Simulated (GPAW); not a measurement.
**Core-hole calculation of the Br K edge in MnBr2 (R-3m)**

What does one-electron theory with a core hole give for the Br K edge of MnBr2 (R-3m)?

Method: X-ray absorption from dipole matrix elements to empty bands, plane-wave PAW LDA, in GPAW 26.7.0.

## Step 1: Set-up

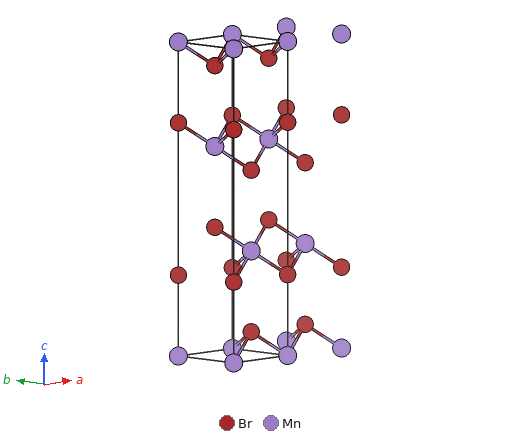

The starting structure, seen from a free direction (bromine red, manganese light purple). 2×1×1 cells are drawn. This picture shows the conventional cell, with its axes. Bonds to atoms that aren't drawn are left out. Some periodic images of atoms are drawn too.

As a file:

```xyz
3
Lattice="1.9373 1.1185 6.6032 -1.9373 1.1185 6.6032 0.0000 -2.2369 6.6032" Properties=species:S:1:pos:R:3 pbc="T T T"
Br    0.0000    0.0000    5.0988
Br    0.0000    0.0000   14.7108
Mn    0.0000    0.0000    0.0000
```

## Step 2: Ground state of the crystal

A plain self-consistent run shows whether there is a gap and which moments survive; both decide the set-up of the core-hole run.

File scf.py:

```python
import numpy as np
from ase import Atoms
from ase.parallel import parprint, paropen
from gpaw import GPAW, PW, FermiDirac, Mixer, MixerDif, setup_paths
from gpaw.test import gen
setup_paths.insert(0, '.')
gen('Br', name='nch1s', xcname='LDA', corehole=(1, 0, 0), write_xml=True)
from gpaw.mpi import world
world.barrier()

atoms = Atoms('Br2Mn',
    cell=[[1.93725023, 1.11847194, 6.60320314],
     [-1.93725023, 1.11847194, 6.60320314],
     [0, -2.23694389, 6.60320314]],
    scaled_positions=[[0.25739096, 0.25739096, 0.25739096],
     [0.74260904, 0.74260904, 0.74260904],
     [0, 0, 0]],
    magmoms=[0.0, 0.0, 4.0],
    pbc=True)
atoms.calc = calc = GPAW(legacy_gpaw=True, mode=PW(430), xc='LDA', setups={0: 'nch1s'},
    kpts={'size': (8, 8, 8), 'gamma': True}, occupations=FermiDirac(0.05),
    charge=0, mixer=MixerDif(0.05, 8, 50), maxiter=150,
    convergence={'density': 0.0001}, txt='scf.txt')
energy = atoms.get_potential_energy() + calc.get_reference_energy()
ef = calc.get_fermi_level()
out = dict(energy=energy, fermi=ef, forces=atoms.get_forces().tolist(), magmoms=atoms.get_magnetic_moments().tolist())
parprint(f'all-electron energy {energy:.4f} eV, Fermi level {ef:.4f} eV')
ev = np.array([[calc.get_eigenvalues(k, s) for k in range(len(calc.get_ibz_k_points()))] for s in range(calc.get_number_of_spins())])
out['homo'], out['lumo'], out['counts'] = ev[ev < ef].max(), ev[ev > ef].min(), sorted(set((ev < ef).sum((0, 2)).tolist()))
out['filled'] = (ev[:, 0] < ef).sum(1).tolist()
import json
with paropen('out.json', 'w') as f:
    json.dump(out, f)
```

Launch:

```bash
OMP_NUM_THREADS=1 mpirun -n 4 gpaw python scf.py
```

Numbers of over 12 decimals in the logs are rounded to 6 here.

The log of the run:

```text
Input parameters:
  convergence: {density: 0.0001}
  kpts: {gamma: True,
         size: (8, 8, 8)}
  maxiter: 150
  mixer: {backend: pulay,
          beta: 0.05,
          method: difference,
          nmaxold: 8,
          weight: 50}
  mode: {ecut: 430.0,
         name: pw}
  occupations: {fixmagmom: False,
                name: fermi-dirac,
                width: 0.05}
  setups: {0: nch1s}

Initialize ...

[... PAW data sets ...]

Reference energy: -173080.560743  # eV

Spin-polarized calculation.
Initial magnetic moment: 4.000000

[... convergence settings ...]
Symmetries present (total): 2
  [... symmetry matrices ...]

512 k-points: 8 x 8 x 8 Monkhorst-Pack grid + [1/16,1/16,1/16]
150 k-points in the irreducible part of the Brillouin zone
       k-points in crystal coordinates                weights
   0:     0.00000000    0.00000000    0.00000000          1/512
   1:     0.00000000    0.00000000    0.12500000          2/512
   2:     0.00000000    0.00000000    0.25000000          2/512
   3:     0.00000000    0.00000000    0.37500000          2/512
   4:     0.00000000    0.00000000    0.50000000          1/512
   5:     0.12500000   -0.12500000    0.00000000          2/512
   6:     0.12500000   -0.12500000    0.12500000          4/512
   7:     0.12500000   -0.12500000    0.25000000          4/512
   8:     0.12500000   -0.12500000    0.37500000          4/512
   9:     0.12500000   -0.12500000    0.50000000          2/512
          ...
 149:     0.50000000    0.50000000    0.50000000          1/512

Wave functions: Plane wave expansion
  Cutoff energy: 430.000 eV
  Number of coefficients (min, max): 1712, 1765
  Pulay-stress correction: 0.000000 eV/Ang^3 (de/decut=0.000000)
  Using FFTW library
  Wavefunction extrapolation:
    Improved wavefunction reuse through dual PAW basis

Occupation numbers: Fermi-Dirac:
  width: 0.0500  # eV

Eigensolver
   Davidson(niter=2)

Densities:
  Coarse grid: 35*35*35 grid
  Fine grid: 70*70*70 grid
  Total Charge: 0.000000

Density mixing:
  Method: difference
  Backend: pulay
  Linear mixing parameter: 0.05
  old densities: 8
  Width of damping distribution: 1.1
  Damping of long wavelength oscillations: 50

[... Hamiltonian set-up ...]
Number of atoms: 3
Number of atomic orbitals: 21
Number of bands in calculation: 21
Number of valence electrons: 29
Bands to converge: occupied

... initialized

Initializing position-dependent things.

Density initialized from atomic densities
Creating initial wave functions:
  21 bands from LCAO basis set

       Br

       Br

       Mn

Atomic positions and initial magnetic moments

Positions:
   0 Br    -0.000000   -0.000000    5.098814    ( 0.0000,  0.0000,  0.0000)
   1 Br    -0.000000   -0.000000   14.710795    ( 0.0000,  0.0000,  0.0000)
   2 Mn     0.000000    0.000000    0.000000    ( 0.0000,  0.0000,  4.0000)

Unit cell:
           periodic     x           y           z      points  spacing
  1. axis:    yes    1.937250    1.118472    6.603203    35     0.0945
  2. axis:    yes   -1.937250    1.118472    6.603203    35     0.0945
  3. axis:    yes    0.000000   -2.236944    6.603203    35     0.0945

  Lengths:   6.971815   6.971815   6.971815
  Angles:   32.266103  32.266103  32.266103

Effective grid spacing dv^(1/3) = 0.1260

iter:   1   -16.459979                   +4.0018
iter:   2   -16.579493   -0.94  -1.48    +4.7003
iter:   3   -16.507374   -1.50  -1.49    +4.9707
iter:   4   -16.530028   -2.16  -1.69    +4.9626
iter:   5   -16.500531   -2.59  -1.88    +4.9924
iter:   6   -16.511433   -3.32  -2.11    +5.0139
iter:   7   -16.499596c  -3.11  -2.16    +5.0067
iter:   8   -16.504319c  -2.88  -2.75    +5.0020
iter:   9   -16.500010c  -2.87  -2.81    +5.0015
iter:  10   -16.498557c  -4.21  -3.13    +5.0005
iter:  11   -16.498529c  -4.39  -3.59    +5.0001
iter:  12   -16.498504c  -5.87  -3.62    +5.0001
iter:  13   -16.498476c  -5.64  -3.93    +5.0000
iter:  14   -16.498476c  -6.88  -4.23c   +5.0000
iter:  15   -16.498475c  -6.66  -4.31c   +5.0000
iter:  16   -16.498475c  -7.40c -4.52c   +5.0000

Converged after 16 iterations.

Dipole moment: (-0.000000, -0.000000, -0.000000) |e|*Ang

Total magnetic moment: (0.000000, 0.000000, 5.000003)
Local magnetic moments:
   0 Br ( 0.000000,  0.000000,  0.102101)
   1 Br ( 0.000000,  0.000000,  0.102101)
   2 Mn ( 0.000000,  0.000000,  4.283256)

Energy contributions relative to reference atoms: (reference = -173080.560743)

Kinetic:        +17.292943
Potential:      -15.223875
External:        +0.000000
XC:             -18.612061
Entropy (-ST):   -0.000001
Local:           +0.044518
SIC:             +0.000000
--------------------------
Free energy:    -16.498475
Extrapolated:   -16.498475

Spin contamination: 0.000055 electrons
Showing only first 2 kpts
                      Up                     Down
 Kpt  Band  Eigenvalues  Occupancy  Eigenvalues  Occupancy
  0    12      0.36495    1.00000      3.45875    0.00000
  0    13      0.36495    1.00000      3.45884    0.00000
  0    14      0.39495    1.00000      3.63323    0.00000
  0    15      1.94809    1.00000      4.63738    0.00000

  1    12      0.32071    1.00000      3.44417    0.00000
  1    13      0.43373    1.00000      3.58401    0.00000
  1    14      0.43405    1.00000      3.74866    0.00000
  1    15      1.62954    1.00000      4.45459    0.00000

Fermi level: 2.55930

Gap: 1.129 eV
Transition (v -> c):
  (s=0, k=149, n=16, [0.50, 0.50, 0.50]) -> (s=1, k=120, n=12, [0.50, 0.00, 0.50])
Direct/indirect transitions are different
Direct gap: 1.219 eV
Transition at: (s=0->1, k=120, n=16, [0.50, 0.00, 0.50])

Forces in eV/Ang:
  0 Br    0.00000    0.00000    0.35961
  1 Br    0.00000   -0.00000   -0.35961
  2 Mn    0.00000   -0.00000    0.00000
Scalar-relativistic atomic LDA calculation for Br (Bromine, Z=35)
Core hole in 1s state (1s occupation: 2.0)
600 radial gridpoints.
|------------------------------------------------|
|------------------------------------------------|
[... the atom generator's iteration count ...]

Energy contributions:
-------------------------
Kinetic:    +2656.436810
XC:           -88.730960
Potential:  -5170.018878
-------------------------
Total:      -2602.313029

state      eigenvalue         ekin         rmax
-----------------------------------------------
1s^2.0 :  -488.260261   622.796606        0.028
2s^2.0 :   -63.564349   121.903013        0.160
2p^6.0 :   -56.150402   118.652045        0.127
3s^2.0 :    -8.711896    29.180009        0.485
3p^6.0 :    -6.365813    26.544782        0.481
3d^10.0:    -2.462203    21.474651        0.430
4s^2.0 :    -0.746223     4.366901        1.412
4p^5.0 :    -0.294109     2.803255        1.660
-----------------------------------------------
(units: Bohr and Hartree)

Generating PAW setup
Kinetic energy of the core from tauc = 2668.393520
Cutoffs:
rc(s)=2.100
rc(p)=2.100
rc(d)=2.100
rc(vbar)=1.890
rc(comp)=2.100
rc(nct)=2.100

Kinetic energy of the core states: 2633.686733
Charge: 0.0
Core electrons: 28.0
Valence electrons: 7.0
Pseudo-core charge: 0.342802
Shape function alpha=2.268
Pseudo-electron charge 7.950439
state    eigenvalue         norm
--------------------------------
4s(2) :    -0.746223     1.280310
*s    :     0.253777
4p(5) :    -0.294109     1.009404
*p    :     0.705891
*d    :     0.000000
--------------------------------

Diagonalizing with gridspacing h=0.050

state   all-electron     PAW
-------------------------------
4s:      -0.746223    -0.746605
4p:      -0.294109    -0.294500
*d:                    0.043415
*f:                    0.075014
-------------------------------
all-electron energy -173097.0592 eV, Fermi level 2.5593 eV
```

Wall time 2.5 min (4 MPI ranks of Arm Neoverse V2, shared host); peak memory 0.41 GiB; 9.8 min of CPU time.

The mesh shows a gap of 1.13 eV, so the hole is first treated in a charged cell, without the excited electron.

Site moments (μB): 0.10, 0.10, 4.28.

## Step 3: Spectrum without a core hole, Br atom 1

This cheap baseline ignores the attraction of the hole: it shows the absorber's empty states as they are in the ground state. The data set with a hole of occupation 0 only carries the core orbital.

The absorber has 3 Mn at 2.70 Å (pyramidal, site symmetry 3m).

File xas.py:

```python
import numpy as np
from ase import Atoms
from ase.parallel import parprint, paropen
from gpaw import GPAW, PW, FermiDirac, Mixer, MixerDif, setup_paths
from gpaw.test import gen
setup_paths.insert(0, '.')
gen('Br', name='nch1s', xcname='LDA', corehole=(1, 0, 0), write_xml=True)
from gpaw.mpi import world
world.barrier()

atoms = Atoms('Br2Mn',
    cell=[[1.93725023, 1.11847194, 6.60320314],
     [-1.93725023, 1.11847194, 6.60320314],
     [0, -2.23694389, 6.60320314]],
    scaled_positions=[[0.25739096, 0.25739096, 0.25739096],
     [0.74260904, 0.74260904, 0.74260904],
     [0, 0, 0]],
    magmoms=[0.0, 0.0, 4.0],
    pbc=True)
atoms.calc = calc = GPAW(legacy_gpaw=True, mode=PW(430), xc='LDA', setups={0: 'nch1s'},
    kpts={'size': (8, 8, 8), 'gamma': True}, occupations=FermiDirac(0.02),
    charge=0, mixer=MixerDif(0.05, 8, 50), maxiter=150,
    convergence={'density': 0.0001}, txt='scf.txt')
energy = atoms.get_potential_energy() + calc.get_reference_energy()
ef = calc.get_fermi_level()
out = dict(energy=energy, fermi=ef, forces=atoms.get_forces().tolist(), magmoms=atoms.get_magnetic_moments().tolist())
parprint(f'all-electron energy {energy:.4f} eV, Fermi level {ef:.4f} eV')
ev = np.array([[calc.get_eigenvalues(k, s) for k in range(len(calc.get_ibz_k_points()))] for s in range(calc.get_number_of_spins())])
out['homo'], out['lumo'], out['counts'] = ev[ev < ef].max(), ev[ev > ef].min(), sorted(set((ev < ef).sum((0, 2)).tolist()))
out['filled'] = (ev[:, 0] < ef).sum(1).tolist()

from ase.units import Ha
from gpaw.xas import dipole_matrix_elements
nb = int(calc.get_number_of_electrons() / 2) + 59
top, nb = nb, nb + 8 + nb // 12
nscf = calc.fixed_density(kpts={'size': (6, 6, 6), 'gamma': True}, nbands=nb,
    convergence={'bands': top, 'eigenstates': 1e-5}, maxiter=60, txt='nscf.txt')
cell = atoms.cell.array
ops = [cell.T @ U.T @ np.linalg.inv(cell.T) for U in nscf.wfs.kd.symmetry.op_scc]
filled = [17, 12]  # bands filled in the ground state, by spin
E = np.arange(-25, 34, 0.1)
fwhm = np.interp(E, [4, 25], [2.52, 3.5])
Y, X, zero, highest = 0, 0, 1e9, 1e9
for spin in range(nscf.get_number_of_spins()):
    wfs = nscf.wfs
    A = dipole_matrix_elements(wfs.setups[0])
    eps = np.zeros((wfs.kd.nibzkpts, nb))
    d = np.zeros((3, A.shape[1], wfs.kd.nibzkpts, nb), complex)
    for kpt in wfs.kpt_u:
        if kpt.s == spin and 0 in kpt.P_ani:
            eps[kpt.k] = kpt.eps_n * Ha
            d[:, :, kpt.k] = (kpt.weight * wfs.nspins / 2) ** 0.5 * np.inner(A, kpt.P_ani[0])
    world.sum(eps)
    world.sum(d)
    T = np.einsum('amkn,bmkn->abkn', d, d.conj()).real
    T = sum(np.einsum('ai,ijkn,bj->abkn', R, T, R) for R in ops) / len(ops)
    empty = np.ones_like(eps, bool) & (np.arange(nb) >= filled[spin])
    zero, highest = min(zero, eps[empty].min()), min(highest, eps[:, top - 1].min())
    lines = [(eps, T, empty)] if spin == 0 else lines + [(eps, T, empty)]
for eps, T, empty in lines:
    f = np.einsum('aakn->akn', T).reshape(3, -1)
    x = eps.ravel() - zero
    w = np.interp(x, E, fwhm) / 2.35482
    g = np.exp(-0.5 * ((E[:, None] - x) / w) ** 2) / (w * (2 * np.pi) ** 0.5)
    Y = Y + (f * empty.ravel()) @ g.T
    X = X + (f * ~empty.ravel()) @ g.T
out.update(E=E.round(2).tolist(), xas=Y.tolist(), xes=X.tolist(), zero=zero, valid=highest - zero, nk=len(eps), nb=nb)
for i in range(0, len(E), 10):
    parprint(f'{E[i]:7.2f}', *(f'{v:10.3e}' for v in Y[:, i]))
import json
with paropen('out.json', 'w') as f:
    json.dump(out, f)
```

Launch:

```bash
OMP_NUM_THREADS=1 mpirun -n 4 gpaw python xas.py
```

The log of the run:

```text
Input parameters:
  convergence: {density: 0.0001}
  kpts: {gamma: True,
         size: (8, 8, 8)}
  maxiter: 150
  mixer: {backend: pulay,
          beta: 0.05,
          method: difference,
          nmaxold: 8,
          weight: 50}
  mode: {ecut: 430.0,
         name: pw}
  occupations: {fixmagmom: False,
                name: fermi-dirac,
                width: 0.02}
  setups: {0: nch1s}

Initialize ...

[...]
4s:      -0.746223    -0.746605
4p:      -0.294109    -0.294500
*d:                    0.043415
*f:                    0.075014
-------------------------------
all-electron energy -173097.0592 eV, Fermi level 2.6037 eV
 -25.00 2.253e-129 2.253e-129 2.531e-128
 -24.00 4.674e-120 4.675e-120 5.137e-119
 -23.00 4.065e-111 4.066e-111 4.363e-110
 -22.00 1.483e-102 1.483e-102 1.550e-101
[...]
32.00  1.692e-07  1.692e-07  1.537e-07
  33.00  1.462e-07  1.462e-07  1.587e-07
[key lines of the parts left out:]
Converged after 16 iterations.
Dipole moment: (-0.000000, -0.000000, -0.000000) |e|*Ang
Free energy:    -16.498475
Fermi level: 2.60369
```

The job ended after 4.8 min (4 MPI ranks; peak memory 0.61 GiB).

The Br K spectrum, Br atom 1, no core hole (energy from the lowest empty level; intensity scaled to a mean of 1 over the first 20 eV; polarised curves are means over the symmetry-equivalent atoms):

```tsv
E (eV)	isotropic	ε ⊥ c	ε ∥ c
-2.0	0.01	0.01	0.01
-0.5	0.15	0.15	0.16
1.0	0.53	0.54	0.51
2.5	0.76	0.80	0.67
4.0	0.96	1.02	0.85
5.5	1.18	1.18	1.16
7.0	1.77	1.80	1.71
8.5	1.67	1.72	1.58
10.0	0.92	0.92	0.92
11.5	0.70	0.69	0.70
13.0	0.67	0.67	0.66
14.5	0.72	0.69	0.78
16.0	0.88	0.81	1.03
17.5	1.10	1.09	1.13
19.0	1.22	1.26	1.14
20.5	1.01	1.00	1.02
22.0	0.92	0.91	0.94
23.5	1.03	1.06	0.98
25.0	1.06	1.08	1.02
26.5	1.02	1.01	1.05
28.0	1.07	1.04	1.13
29.5	1.14	1.16	1.10
31.0	1.12	1.18	1.00
```

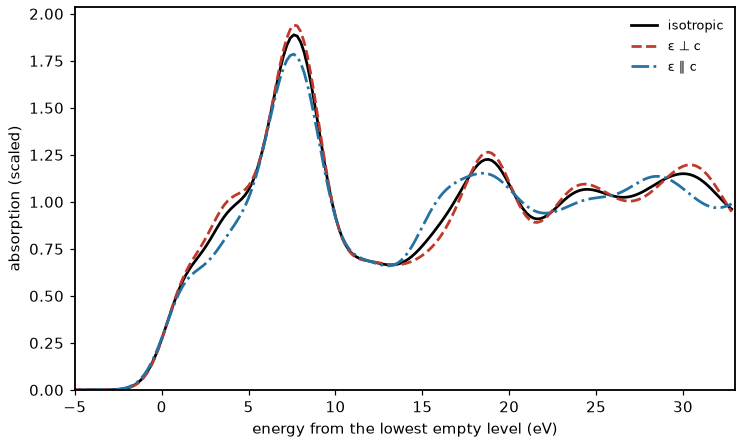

The Br K edge, Br atom 1, no core hole: main maxima at 7.6, 18.8 and 24.4 eV.

Main maxima below 30 eV (height): 7.6 eV (1.89), 18.8 eV (1.23) and 24.4 eV (1.07). A K edge sees empty p states on the absorber.

The same matrix elements for filled bands give the Br K emission of Br atom 1 (ground-state approximation; energy from the lowest empty level, largest value 1):

```tsv
E (eV)	emission
-24.0	0.00
-22.5	0.00
-21.0	0.00
-19.5	0.00
-18.0	0.00
-16.5	0.00
-15.0	0.00
-13.5	0.00
-12.0	0.00
-10.5	0.00
-9.0	0.00
-7.5	0.07
-6.0	0.44
-4.5	0.94
-3.0	0.83
-1.5	0.34
0.0	0.07
1.5	0.00
3.0	0.00
```

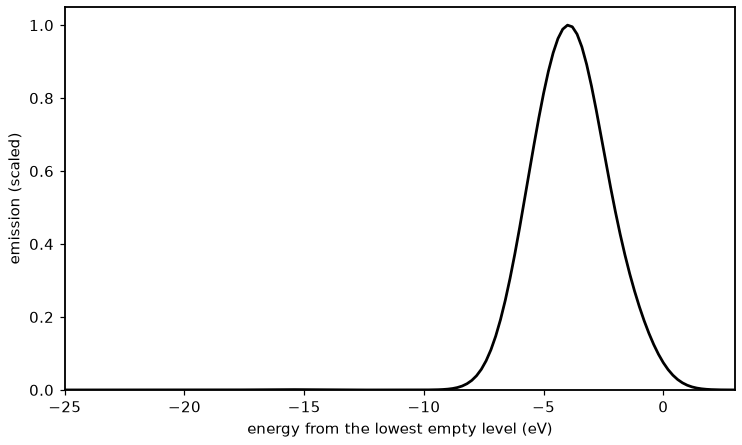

X-ray emission from the filled bands.

Emission maxima: -4.0 eV (1.00).

## Step 4: Supercell without a hole, the energy reference

The photon energy needs a difference of total energies, so the cell and mesh of the coming hole run are first run without a hole.

Edit scf.py of step 2 so:

```diff
@@ -10,13 +10,19 @@
 
-atoms = Atoms('Br2Mn',
-    cell=[[1.93725023, 1.11847194, 6.60320314],
-     [-1.93725023, 1.11847194, 6.60320314],
-     [0, -2.23694389, 6.60320314]],
-    scaled_positions=[[0.25739096, 0.25739096, 0.25739096],
-     [0.74260904, 0.74260904, 0.74260904],
-     [0, 0, 0]],
-    magmoms=[0.0, 0.0, 4.0],
+atoms = Atoms('Br6Mn3',
+    cell=[[0, 6.71083166, 0],
+     [5.8117507, 3.35541583, 0],
+     [-1.93725023, -1.11847194, -6.60320314]],
+    scaled_positions=[[0, 0.74260904, 0.22782712],
+     [0.33333333, 0.07594237, 0.22782712],
+     [0.66666667, 0.40927571, 0.22782712],
+     [0, 0.25739096, 0.77217288],
+     [0.33333333, 0.59072429, 0.77217288],
+     [0.66666667, 0.92405763, 0.77217288],
+     [0, 0, 0],
+     [0.33333333, 0.33333333, 0],
+     [0.66666667, 0.66666667, 0]],
+    magmoms=[0.0, 0.0, 0.0, 0.0, 0.0, 0.0, 4.0, 4.0, 4.0],
     pbc=True)
 atoms.calc = calc = GPAW(legacy_gpaw=True, mode=PW(430), xc='LDA', setups={0: 'nch1s'},
-    kpts={'size': (8, 8, 8), 'gamma': True}, occupations=FermiDirac(0.05),
+    kpts={'size': (3, 3, 3), 'gamma': True}, occupations=FermiDirac(0.02),
     charge=0, mixer=MixerDif(0.05, 8, 50), maxiter=150,
```

Launch:

```bash
OMP_NUM_THREADS=1 mpirun -n 4 gpaw python scf.py
```

The log of the run:

```text
Input parameters:
  convergence: {density: 0.0001}
  kpts: {gamma: True,
         size: (3, 3, 3)}
  maxiter: 150
  mixer: {backend: pulay,
          beta: 0.05,
          method: difference,
          nmaxold: 8,
          weight: 50}
  mode: {ecut: 430.0,
         name: pw}
  occupations: {fixmagmom: False,
                name: fermi-dirac,
                width: 0.02}
  setups: {0: nch1s}

Initialize ...

[...]
4s(2) :    -0.746223     1.280310
*s    :     0.253777
4p(5) :    -0.294109     1.009404
*p    :     0.705891
*d    :     0.000000
--------------------------------

Diagonalizing with gridspacing h=0.050

state   all-electron     PAW
-------------------------------
4s:      -0.746223    -0.746605
4p:      -0.294109    -0.294500
*d:                    0.043415
*f:                    0.075014
-------------------------------
all-electron energy -519291.1761 eV, Fermi level 2.6291 eV
[key lines of the parts left out:]
Converged after 16 iterations.
Dipole moment: (0.000000, 0.000000, 0.000000) |e|*Ang
Free energy:    -49.493897
Fermi level: 2.62914
```

Wall time 75 s (4 MPI ranks); peak memory 0.42 GiB; 5 min of CPU time.

Reference energy: -519291.176 eV with the cores included.

(Part 1 of 2 ends here.)

[Banner, clock and machine lines of the logs are left out without a mark of their own.]

[Logs are printed without paths, hosts, clocks, repeated set-up lines and the standing remarks that a program may print on its own settings, such as how far it seeks lower states.]

[Hosts, paths, dates, database ids (printed as entryN), source tags and the programs' standing remarks are cut or masked in the printed files.]

[Lists of maxima count a maximum above −3 eV only where it reaches 4 % of the highest in the window and stands out from its surroundings by 2 % of it (1.5 % where it reaches 55 %); shoulders and weaker maxima are passed over, and of the rest the first, up to two pre-edge ones and the few strongest are named.]
